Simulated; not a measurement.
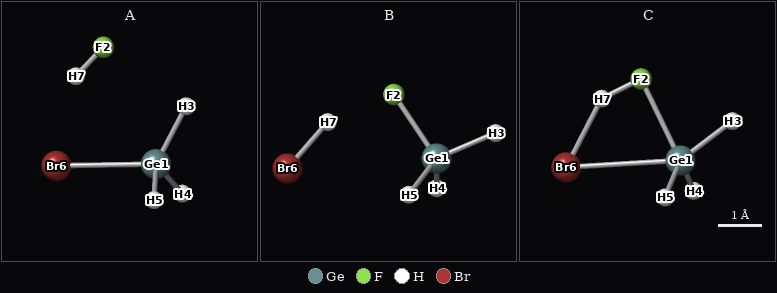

3 geometries from a converged minimum-energy path of GeH4BrF, shuffled. The picture is a ball-and-stick view, seen at a tilt.

The calculation used RKS PBE/def2-SVP. Settings: 5 movable images; climbing image; force threshold 0.03 eV/Å; iteration limit 60; starting path through a guess of the saddle point.

Q: Which frame is the transition state?

A: C. In order along the path, whose images run from 0 to 6: B (image 1, +3.0 kJ/mol), C (image 3, +72.0 kJ/mol), A (image 5, +10.3 kJ/mol). Breaking: Br6–H7 (1.45 → 1.82 at the top → 2.35 Å), Ge1–F2 (1.79 → 2.11 at the top → 3.45 Å). Forming: F2–H7 (1.83 → 1.06 at the top → 0.94 Å), Ge1–Br6 (4.08 → 2.75 at the top → 2.36 Å).

The run took 58 s on 2 threads of Intel(R) Xeon(R) Platinum 8259CL CPU @ 2.50GHz (Skylake/Cascade Lake), on a shared host, peak memory 0.17 GiB.
